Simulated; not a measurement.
**Cu(111) slab, 3 layers: phonon inputs changed**

Aim: a phonon run on Cu(111) slab, 3 layers at the usual settings, then tests of other inputs against it.

Calculated with an electronic-structure code; DFT PBEsol, scalar-relativistic, plane waves, PAW; PAW set soft_1.

**1. The structure**

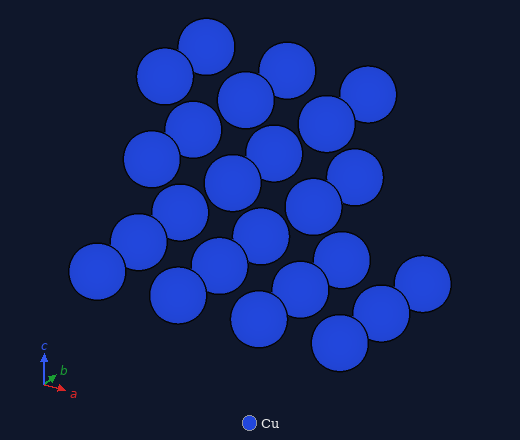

Start, viewed slightly off an axis; copper blue. 3×2×1 cells are drawn. Some periodic images of atoms are drawn too.

The cell holds 3 atoms: 3 Cu. Its edges and angles: a = 2.470 Å, b = 2.470 Å, c = 32.137 Å, α = 90.0°, β = 90.0°, γ = 120.0°. It derives from Cu. Vacuum lies along c.

**2. Zone-centre response**

The cell comes from relaxations at this level that are not shown. The zone centre comes first: it holds the modes that light can see, as far as symmetry allows. No field response is asked, since the mesh shows no gap.

File input.yaml:

```yaml
crystal:
  lattice:
    - [2.4703812853, 0.0, 0.0]
    - [-1.2351906426, 2.1394129501, 0.0]
    - [0.0, 0.0, 32.1369403581]
  atoms:
    - { symbol: Cu, position: [0.0, 0.0, 0.2028439892] }
    - { symbol: Cu, position: [0.3333333333, 0.6666666667, 0.2671142587] }
    - { symbol: Cu, position: [0.6666666667, 0.3333333333, 0.3313845282] }
  periodic: [true, true, false]
kpoints:
  mp_grid: { grid: [18, 18, 1] }
hamiltonian:
  xc: pbesol
  pseudopotentials: { kind: paw, paw: { folder: soft_1 }, xc_functional: pbe }
scf:
  occupations: { method: methfessel_paxton, width: 0.2 }
output:
  eigenvalues: true
phonons:
  method: dfpt
```

On the command line:

```
$ dft run input.yaml --threads 4 --pin off --max-ram 16384MiB --backend cpu --events-out ev --progress --plain --runs-dir out
```

Numbers of over 12 decimals in the logs are rounded to 6 here.

The program printed:

```text
Warning: crystal.symmetry: narrowed to the stabiliser of the run's FFT grids — unitary ops 12 → 6. A phonons.method: dfpt run fills in the rows of the dynamical matrix that it does not solve by its symmetry operations, which is exact only for operations that map its FFT grids onto themselves: filled in by any other, the frequencies could depend on the order in which like atoms are typed, or, by more than the grids' own error, on where the crystal sits among the grids' points. Excluded: 6 operations. The run can therefore solve more perturbations, solve them on more k-points, or both, and cost more. [rest of the remark cut]
Engine: dft, aarch64-unknown-linux-gnu
Pseudopotentials: kind: paw
Pseudopotential: Cu, paw, valence charge 19, recommended cutoff 420 eV (normal), soft_1/Cu.paw
Functional definition: PBEsol
  exchange = pbesol_x
  correlation = pbesol_c
Crystal: 3 atoms, lattice volume = 169.849 Å³
Basis set: ecut = 420 eV, 3209 PW (Γ), exchange–correlation on 36×36×432 points (8 copies of the dense FFT grid, shifted against one another)
Bands: 35, of which v1, the nominal top of the filled ones, is band 29 counted from 1 (28 counted from 0)
Symmetry: 12 space group operations
k-points: 91 of 324 (irreducible under 2 space group operations, time reversal used)
Non-local potential: Cu, projectors of the file, l = 0: 3, l = 1: 2, l = 2: 3, l = 3: 1
PAW form: soft (Blöchl's): semilocal exchange-correlation on the pseudo side does not see the compensation charge
PAW frozen core: Cu, regenerated for the run's functional, and the local potential with it (the file was generated under x = pbe(κ = 0.804, μ = 0.219515), c = pbe(β = 0.066725))
PAW one-centre angular grid: Cu, 590 points (default); XC on 64 Gauss nodes
Initial density: superposition of atomic densities (neutral atoms: chi_scale 0, normalization atom)
Initial wavefunctions: pseudopotential atomic-orbital guess
Functional: x = pbesol(κ = 0.804, μ = 0.123457), c = pbesol(β = 0.046)
SCF iter   1: F=—  HF=-19768.230943 eV  |F-HF|=—  |Δ(HF+E_count)|=         —  Δρ=1.30e-1  dr2=1.70e1  ethr=3.10e-3  ⟨swp⟩=13.7  Hψ=22593  notcnv=0
preconditioner: auto → LDOS  [metal: Δε(μ)=0.066 eV  Ē_g=8.071 eV  σ=0.200 eV  W_gap=0.27  n_scr=22 (ndim 8)  ℏωp=16.4 eV  f_vac=0.758  D(μ)=1.38/eV (n_scr^D=12)  β→1.0]
SCF iter   2: F=—  HF=-19785.596370 eV  |F-HF|=—  |Δ(HF+E_count)|=    1.74e1  S|Δr|=    0.00e0  Δρ=2.52e-1  dr2=5.71e1  ethr=3.10e-3  ⟨swp⟩=4.4  Hψ=11419  notcnv=0  defer=128  recentre
SCF iter   3: F=—  HF=-19765.455666 eV  |F-HF|=—  |Δ(HF+E_count)|=    2.01e1  S|Δr|=    0.00e0  Δρ=3.79e-2  dr2=1.59e0  ethr=3.10e-3  ⟨swp⟩=4.6  Hψ=10436  notcnv=0  defer=140
SCF iter   4: F=—  HF=-19765.236097 eV  |F-HF|=—  |Δ(HF+E_count)|=   2.20e-1  S|Δr|=    0.00e0  Δρ=1.11e-2  dr2=1.31e-1  ethr=2.79e-3  ⟨swp⟩=2.7  Hψ=6409  notcnv=0  defer=141
SCF iter   5: F=—  HF=-19765.208384 eV  |F-HF|=—  |Δ(HF+E_count)|=   2.77e-2  S|Δr|=    0.00e0  Δρ=4.54e-3  dr2=3.30e-2  ethr=2.29e-4  ⟨swp⟩=3.0  Hψ=6880  notcnv=0  defer=141
SCF iter   6: F=—  HF=-19765.209680 eV  |F-HF|=—  |Δ(HF+E_count)|=   1.30e-3  S|Δr|=    0.00e0  Δρ=1.61e-3  dr2=5.54e-3  ethr=5.79e-5  ⟨swp⟩=2.0  Hψ=4290  notcnv=0  defer=141
SCF iter   7: F=—  HF=-19765.210602 eV  |F-HF|=—  |Δ(HF+E_count)|=   9.22e-4  S|Δr|=    0.00e0  Δρ=4.39e-4  dr2=2.85e-4  ethr=9.72e-6  ⟨swp⟩=2.8  Hψ=5319  notcnv=0  defer=141
SCF iter   8: F=—  HF=-19765.210633 eV  |F-HF|=—  |Δ(HF+E_count)|=   3.15e-5  S|Δr|=    0.00e0  Δρ=1.66e-4  dr2=3.53e-5  ethr=5.01e-7  ⟨swp⟩=3.2  Hψ=6105  notcnv=0  defer=141
SCF iter   9: F=—  HF=-19765.210636 eV  |F-HF|=—  |Δ(HF+E_count)|=   2.67e-6  S|Δr|=    0.00e0  Δρ=8.79e-5  dr2=1.31e-5  ethr=6.19e-8  ⟨swp⟩=2.9  Hψ=5794  notcnv=0  defer=141
SCF iter  10: F=—  HF=-19765.210641 eV  |F-HF|=—  |Δ(HF+E_count)|=   5.31e-6  S|Δr|=    0.00e0  Δρ=5.30e-5  dr2=3.81e-6  ethr=2.30e-8  ⟨swp⟩=2.4  Hψ=4711  notcnv=0  defer=141
SCF iter  11: F=—  HF=-19765.210649 eV  |F-HF|=—  |Δ(HF+E_count)|=   8.02e-6  S|Δr|=    0.00e0  Δρ=8.23e-6  dr2=1.03e-7  ethr=6.68e-9  ⟨swp⟩=2.8  Hψ=5114  notcnv=0  defer=141
SCF iter  12: F=—  HF=-19765.210649 eV  |F-HF|=—  |Δ(HF+E_count)|=   1.06e-7  S|Δr|=    0.00e0  Δρ=1.79e-6  dr2=2.10e-9  ethr=1.81e-10  ⟨swp⟩=3.1  Hψ=6695  notcnv=0  defer=141
SCF iter  13: F=—  HF=-19765.210649 eV  |F-HF|=—  |Δ(HF+E_count)|=   4.42e-8  S|Δr|=    0.00e0  Δρ=2.81e-7  dr2=7.55e-11  ethr=3.69e-12  ⟨swp⟩=3.6  Hψ=7497  notcnv=0  defer=141
SCF iter  14: F=—  HF=-19765.210649 eV  |F-HF|=—  |Δ(HF+E_count)|=   2.37e-9  S|Δr|=    0.00e0  Δρ=4.44e-7  dr2=1.83e-10  ethr=1.00e-12  ⟨swp⟩=20.7  Hψ=26192  notcnv=0
SCF iter  15: F=-19765.210649 eV  HF=-19765.210649 eV  |F-HF|=2.33e-10  |Δ(HF+E_count)|=   1.59e-9  S|Δr|=    0.00e0  Δρ=7.54e-8  dr2=3.37e-12  ethr=1.00e-12  ⟨swp⟩=9.7  Hψ=21625  notcnv=0
SCF 1 converged in 15 iterations: F = -19765.210649 eV  dr2 = 3.37e-12
  greatest PAW one-centre occupation: 1.000 electrons in one spin orbital (limit 2), on the Cu atom at site 2 (counted from 0), in its partial waves of l = 0
DFPT response loops at Γ: preconditioner auto → none (partly filled bands, converged f_vac=0.760); β = 0.50; Broyden in place of MSR1
SCF converged after 15 iterations
Stability not checked: this state was not tested for a lower state beside it, because cold or Methfessel-Paxton smearing, or corrected tetrahedra, fill the levels in a way that the test cannot read (fill_not_monotonic; see scf.lower_state_search)
Free energy (F): -19765.210649 eV
Harris-Foulkes:  -19765.210649 eV  (|F-HF|=2.33e-10)
Internal energy: -19765.200276 eV  (E = F + TS)
E sigma→0 (E₀):  -19765.208056 eV
Entropy (-TS):   -0.010373 eV (-3.458 meV/atom)
Fermi energy:    -4.986061 eV
--- Per-component energies (eV) ---
  E_band       = -2316.075611
  E_kinetic    = 788.409396
  E_local      = -350168.373148  (includes V_loc(G=0)·N_el)
  E_nonlocal   = 2676.139896
  E_hartree    = 173438.900025
  E_xc         = -205.448358
  E_vxc        = -266.235146  (∫ρ·V_xc dr)
  E_paw        = -5338.309540  (= ΣΔE_a)
  E_vpaw       = -2223.819352  (= ΣTr[D̂ρ^β])
  E_aug_tail   = 0.002986  (compensation charges beyond the density's cutoff)
  E_ewald      = 159042.859859
  E_core_change = 0.618608  (= ΣΔE_core)
  E_smearing   = -0.010373  (= −TS)
  E_closure    = -0.000000  (closes the sum)
  Σ components = -19765.210649   (vs F -19765.210649, Δ=0.00e0)
--- Band table (eV; the first three rows and the last of 91) ---
  k-point 0: bands = [... 25 lower, -6.8811, -6.8811, -6.7304, -6.6674, -6.6674, -5.4158, -0.5455 (-0.5488°), -0.1759 (-0.2002°), ... 2 higher]
  k-point 1: bands = [... 25 lower, -7.1034, -6.8839, -6.8389, -6.6675, -6.4401, -5.1174, -0.4576 (-0.4607°), -0.0729 (-0.0974°), ... 2 higher]
  k-point 2: bands = [... 25 lower, -7.2496, -7.0437, -6.8945, -6.6675, -6.0404, -4.4613, -0.1942 (-0.1967°), 0.2357 (0.2107°), ... 2 higher]
  k-point 90: bands = [... 25 lower, -6.6908, -6.5604, -4.9041, -3.7672, -1.3196, 1.7508, 2.3427, 3.5243, ... 2 higher]
  ° read free of the cell's end (the report's vacuum.weakly_bound_levels)
--- Phonons (Γ-DFPT): 6 representative perturbations + reference, on 91 of 324 k-points (Σ response iterations 28) ---
  ASR residual: 5.789e-5 → 0.000e0 eV/Å²; symmetrization residual: 2.062e-5 eV/Å²
  The last average, over the group as it would stand without the narrowing to the FFT grids, took up to 8.164e-7 eV/Å² of the zone centre's force constants
  ASR residual per site (eV/Å²): 5.71e-5 4.01e-5 5.79e-5
  Γ frequencies (cm⁻¹): 0.00 0.00 0.00 53.51 53.51 101.91 101.91 138.40 232.03
  non-analytic LO–TO correction: not included (Born effective charges unavailable; polar crystals: no LO–TO splitting at Γ)
```

Wall time 93 s (4 threads of Arm Neoverse V2, shared host); peak memory 1.6 GiB; 6 min of CPU time.

The column dr2 measures how far the density is from self-consistency, as an energy; F and HF (Harris–Foulkes) agree once it is small.

Numbers from this step:

- gap on the k-mesh: 0 eV
- sum-rule residual before enforcement: 5.79e-5 eV/Å²
- point group: -3m
- area per atom: 1.762 Å²
- highest optical mode at the zone centre (no LO-TO term): 232.0 cm⁻¹
- lowest optical zone-centre mode: 53.51 cm⁻¹

Patterns of degenerate modes are one choice out of their space. Modes at Γ:

```tsv
mode	frequency (cm⁻¹)	symmetry
1	0.0	acoustic
2	0.0	acoustic
3	0.0	acoustic
4	53.5	Eg
5	53.5	Eg
6	101.9	Eu
7	101.9	Eu
8	138.4	A1g
9	232.0	A2u
```

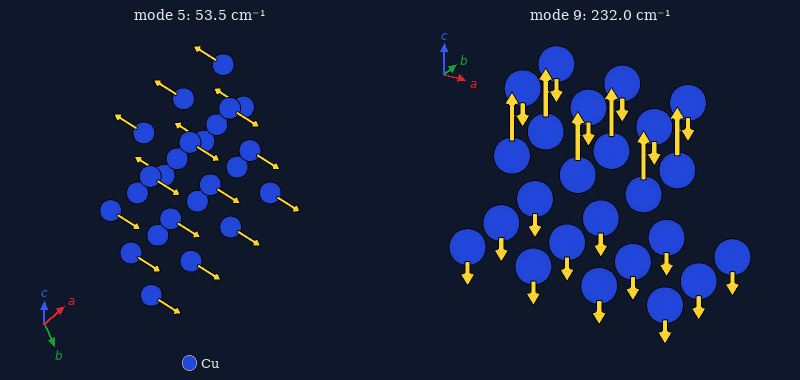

Displacement patterns of modes 5 and 9 at Γ; arrows are exaggerated. 3×2×1 cells are drawn. Some periodic images of atoms are drawn too.

Before it was imposed, the acoustic sum rule was missed by 5.8e-5 eV/Å². Small misses are needed for a sound result but don't prove that mesh and cutoff are converged. The lowest optical mode is real, 53.5 cm⁻¹.

**3. Response at finite wavevector**

Stability and thermal properties need the whole zone. Linear response on a 6×6×1 q mesh gives force constants as far as a supercell of that size would.

input.yaml: that of step 2 with these lines changed.

```diff
@@ -21 +21,10 @@
   method: dfpt
+  qmesh: [6, 6, 1]
+  temperatures: { t_max: 1000, t_step: 50 }
+  qpath:
+    path:
+      - [0.0, 0.0, 0.0]
+      - [0.5, 0.0, 0.0]
+      - [0.33333333, 0.33333333, 0.0]
+      - [0.0, 0.0, 0.0]
+    npoints: 10
```

The program printed:

```text
[...]
Crystal: 3 atoms, lattice volume = 169.849 Å³
Basis set: ecut = 420 eV, 3209 PW (Γ), exchange–correlation on 36×36×432 points (8 copies of the dense FFT grid, shifted against one another)
Bands: 35, of which v1, the nominal top of the filled ones, is band 29 counted from 1 (28 counted from 0)
Symmetry: 12 space group operations
k-points: 37 of 324 (irreducible under 6 space group operations, time reversal used)
[...]
SCF iter   1: F=—  HF=-19768.230921 eV  |F-HF|=—  |Δ(HF+E_count)|=         —  Δρ=1.30e-1  dr2=1.70e1  ethr=3.10e-3  ⟨swp⟩=13.5  Hψ=9066  notcnv=0
[...]
SCF iter  15: F=-19765.210649 eV  HF=-19765.210649 eV  |F-HF|=2.55e-11  |Δ(HF+E_count)|=  6.00e-10  S|Δr|=    0.00e0  Δρ=5.40e-8  dr2=2.49e-12  ethr=1.00e-12  ⟨swp⟩=9.5  Hψ=7462  notcnv=0
SCF 1 converged in 15 iterations: F = -19765.210649 eV  dr2 = 2.49e-12
[...]
phonons: the bands overlap, so this run is a metal and interpolates without the dipole-dipole term. If the crystal is really an insulator or semiconductor, its LO-TO splitting is missing
NSCF: frozen V_eff on 37 k-points
WARN: eigensolver did not converge (k=7): 1 band(s) unlocked after 2 eigensolves, warm-restarted (20 sweeps on the last) at ethr=2.82e-12 eV (storage-precision floor; scheduled 1.00e-12 eV) (lowest unlocked band 34, counted from 0; max residual 1.07e-4 eV among the unlocked bands, 1.07e-4 eV over every band; other slots of this pass that fall short are told together in one closing line; warning suppressed until the next SCF loop or pass starts)
WARN: eigensolver did not converge in 6 slots of this pass, the one above among them; of largest residual over every band (k=22): 1 band(s) unlocked (lowest unlocked band 34, counted from 0; max residual 2.41e-4 eV among the unlocked bands, 2.41e-4 eV over every band); of lowest unlocked band (k=7): band 34
[...]
DFPT response loops at q = (0, 0, 0) (fractional): preconditioner auto → none (partly filled bands, converged f_vac=0.760); β = 0.50; Broyden in place of MSR1
[...]
SCF converged after 15 iterations
[...]
Free energy (F): -19765.210649 eV
[...]
Internal energy: -19765.200276 eV  (E = F + TS)
E sigma→0 (E₀):  -19765.208056 eV
Entropy (-TS):   -0.010373 eV (-3.458 meV/atom)
Fermi energy:    -4.986060 eV
[...]
--- Band table (eV; the first three rows and the last of 37) ---
  k-point 0: bands = [... 25 lower, -6.8811, -6.8811, -6.7304, -6.6674, -6.6674, -5.4158, -0.5455 (-0.5488°), -0.1759 (-0.2002°), ... 2 higher]
  k-point 1: bands = [... 25 lower, -7.1034, -6.8839, -6.8389, -6.6675, -6.4401, -5.1174, -0.4576 (-0.4607°), -0.0729 (-0.0974°), ... 2 higher]
  k-point 2: bands = [... 25 lower, -7.2496, -7.0437, -6.8945, -6.6675, -6.0404, -4.4613, -0.1942 (-0.1967°), 0.2357 (0.2107°), ... 2 higher]
  k-point 36: bands = [... 25 lower, -6.8054, -6.7705, -0.9842, -0.9842, -0.4733, 0.0683, 1.5342, 1.5342, ... 2 higher]
  ° read free of the cell's end (the report's vacuum.weakly_bound_levels)
--- Phonons (Γ-DFPT): 6 representative perturbations + reference (Σ response iterations 26) ---
  ASR residual: 1.223e-4 → 0.000e0 eV/Å²; symmetrization residual: 7.748e-6 eV/Å²
[...]
ASR residual per site (eV/Å²): 2.36e-5 1.22e-4 1.69e-5
  Γ frequencies (cm⁻¹): 0.00 0.00 0.00 53.51 53.51 101.91 101.91 138.40 232.03
--- Phonons (arbitrary-q DFPT): 7 irreducible q on the 6×6×1 mesh ---
  q = [0.0000, 0.0000, 0.0000] (star 1, of the zone-centre solve; hermiticity 1.85e-6, symmetrization 8.36e-11, taken by the last average 1.70e-7): -0.00 -0.00 0.00 53.51 53.51 101.91 101.91 138.40 232.03
  q = [0.0000, 0.1667, 0.0000] (star 6, 9 solved perturbations on 171 of 324 k-point pairs; hermiticity 3.97e-6, symmetrization 1.21e-9, taken by the last average 3.95e-6): 41.30 69.26 92.38 112.17 124.18 137.57 147.36 173.54 226.07
[...]
q = [0.1667, 0.1667, 0.0000] (star 6, 6 solved perturbations in 1485 linear systems a pass and spin channel, the states on 324 of 324 k-point pairs; hermiticity 1.65e-6, symmetrization 4.75e-10, taken by the last average 5.38e-7): 74.70 125.12 134.03 143.26 155.79 184.57 202.80 224.59 229.16
[...]
sum rule: each row above includes the acoustic sum rule's correction from the zone centre's row sums; it moved no ω² by more than (0.72 cm⁻¹)²
  mesh force constants: q→R imaginary residual 1.25e-18; ASR residual 1.223e-4 → 0.000e0 eV/Å²; symmetrization residual 3.553e-15 eV/Å²
  interpolated dispersion: 31 rows × 9 modes
  density of states and harmonic sums: on the 30×30×1 q-mesh, interpolated from the force constants of a 6×6×1 supercell (no non-analytic term)
  largest difference from the sums on the solved wave vectors: F 2.47e-2 eV, S 3.16e-5 and C_V 6.89e-6 eV/K
  zero-point energy: 0.094375 eV/cell   skipped modes (ω ≤ 0): 3   left out of the sums: 3.70e-4 of the cell's modes: C_V's classical limit lies that fraction below 3 k_B per atom; for a crystal, a wire or a layer, F and S can be off by more, and a phonons.interpolated_qmesh denser along its periods is the remedy for the sampling
```

The job ended after 22 min (4 threads; peak memory 3.5 GiB; 85 min of CPU time).

Numbers from this step:

```
sum-rule residual before enforcement                    : 1.22e-4 eV/Å²
lowest frequency on the path                            : 0 cm⁻¹
highest frequency on the path or at a solved wavevector : 279 cm⁻¹
mean frequency                                          : 169.3 cm⁻¹
lowest mode on the q mesh (acoustic modes at Γ apart)   : 41.3 cm⁻¹
zero-point energy per atom                              : 31.46 meV
heat capacity at 300 K                                  : 23.48 J/(mol atoms K)
vibrational entropy at 300 K                            : 32.81 J/(mol atoms K)
```

Frequencies (cm⁻¹) solved at each irreducible wavevector; negative means imaginary. Frequencies by wavevector, by row:

```tsv
q in reciprocal lattice units	star	mode 1	mode 2	mode 3	mode 4	mode 5	mode 6	mode 7	mode 8	mode 9
0 0 0	1	0	0	0	53.5	53.5	101.9	101.9	138.4	232
0 0.1667 0	6	41.3	69.3	92.4	112.2	124.2	137.6	147.4	173.5	226.1
0 0.3333 0	6	88.1	121.7	131.6	139.1	158.1	181.7	226.6	240.3	249.5
0 -0.5 0	3	113.2	139.2	142.2	157.8	172	176.6	253.8	260.7	279
0.1667 0.1667 0	6	74.7	125.1	134	143.3	155.8	184.6	202.8	224.6	229.2
0.1667 0.3333 0	12	113.7	133.1	165.2	170.8	184	198.3	238.9	248.2	263.6
0.3333 0.3333 0	2	134.8	134.8	158.2	215.5	215.5	217.1	231.3	243.1	243.1
```

Symmetry leaves 7 wavevectors to solve. The lowest mode among them, the acoustic zeros apart, lies at q = (0, 0.167, 0) and is real, 41.3 cm⁻¹.

[end of part 1 of 2]

[Logs are printed without paths, hosts, clocks, repeated set-up lines and the standing remarks that a program may print on its own settings, such as how far it seeks lower states.]

[Hosts, paths, dates, database ids (printed as entryN), source tags and the programs' standing remarks are cut or masked in the printed files.]
